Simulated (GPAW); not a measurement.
# Eigenchannels: C₉ chain between two Ta chains

The transmission of a C₉ chain between two Ta chains is taken apart here into eigenchannels, independent ways through the junction (LDA in GPAW, DZP basis). They are numbered by size at each energy, so that one number can stand for different waves at different energies. The atoms stand where they were built, without relaxation. Spin–orbit coupling is left out. Both spins are treated alike.

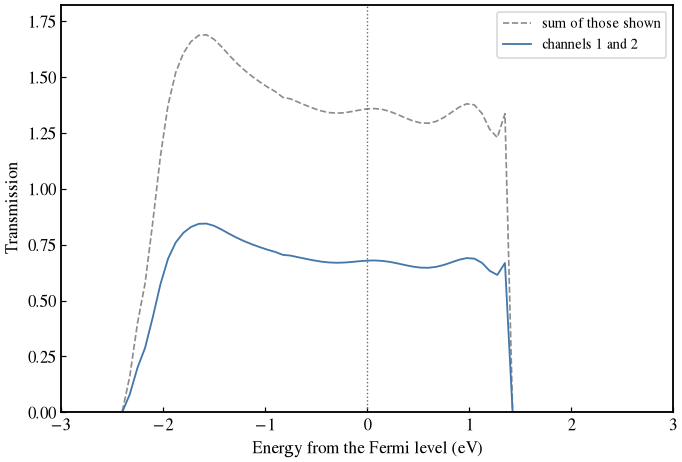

At the Fermi level channel 1, channel 2 and channel 3 pass 0.68, 0.68 and 0.00 of an electron wave for each spin. In this window channel 2 passes more than a tenth only between −2.25 and 1.35 eV. The leads are straight, evenly spaced chains, which a free chain of such atoms needn't be.

Unless a measurement is named, the values are calculated.

Measured cost: 4.2 min on 1 thread of Arm Neoverse V2, shared host (GPAW, transmission, LDA, LCAO, Ta14C9, 23 atoms, k-mesh 1×1×2, basis dzp, transverse mesh 1×1).
